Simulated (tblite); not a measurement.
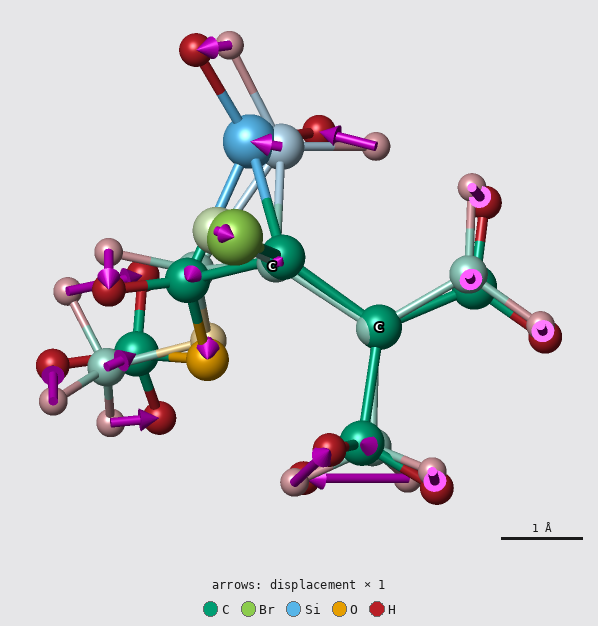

This is a relaxation of C6H11BrOSi. The starting structure is drawn faded, the final one solid; purple arrows show the displacements, at their true length. The two geometries are superimposed by the best rigid fit.

The picture is a ball-and-stick view, seen at a tilt.

Level of theory: GFN2-xTB geometry optimisation, gas phase (tblite 0.8.0). 

### Atoms of which element are displaced furthest, and by how much?

Hydrogen: up to 1.42 Å, against 0.48 Å for carbon.

### Describe the change and its energy.

An H atom moves most after the best rigid fit: 1.42 Å. By element the largest moves are H 1.42 Å, C 0.48 Å, O 0.42 Å, Si 0.40 Å, Br 0.30 Å. Some distances before and after: C–H 1.128 → 1.089 Å, C–Si 1.872 → 1.907 Å, C–C 1.498 → 1.527 Å, C–O 1.370 → 1.399 Å. Among the angles between lasting bonds that change: C–C–Si 114.2° → 126.0°, Si–C–H 112.8° → 121.2°, C–C–O 121.8° → 114.3°. Among other motions, torsion angles change about C–O by about 55°, C–C by about 45°. After 141 geometry steps the energy has fallen by 0.854 eV.

Time and hardware: the GFN2-xTB geometry optimisation behind this (20 atoms in its input) needed 5.2 s on one thread of Intel Xeon at 2.5 GHz, with a peak memory of 0.18 GiB. The host was shared with other jobs, which can slow a run.
